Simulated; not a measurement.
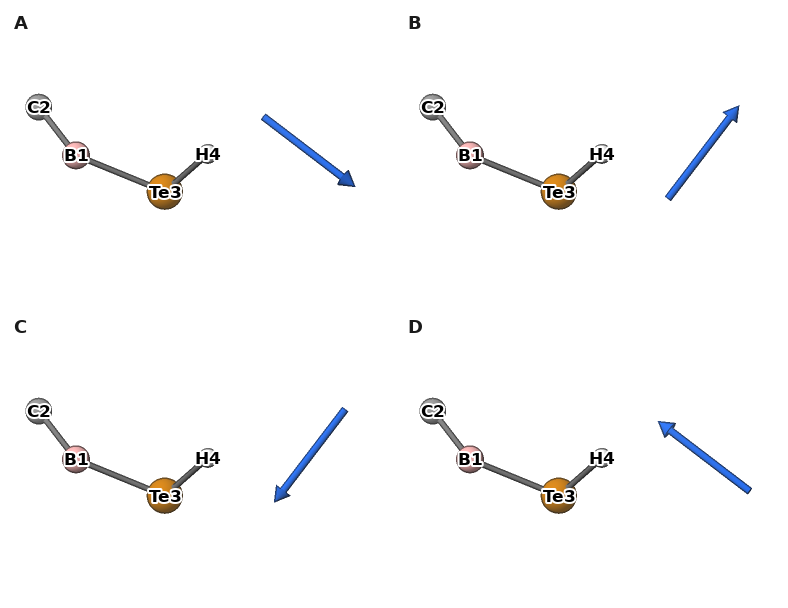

The same molecule four times, each with an arrow. The geometry was computed by an optimisation with PBE-D4/def2-SVP. No frequency run is at hand to confirm it as a minimum. Method: RKS PBE-D4/def2-SVP, core potentials on Te.

Which arrow points along the dipole moment, from the negative to the positive end?

A. The dipole moment is 4.27 D; it points from the side of C2 to the side of H4 (the outermost atoms at the two ends).

Timing: the run behind this (4 atoms in its input) needed 4 s of wall time on 2 threads of Arm Neoverse V1. The host was shared, so the time is rough. The program was a development build.
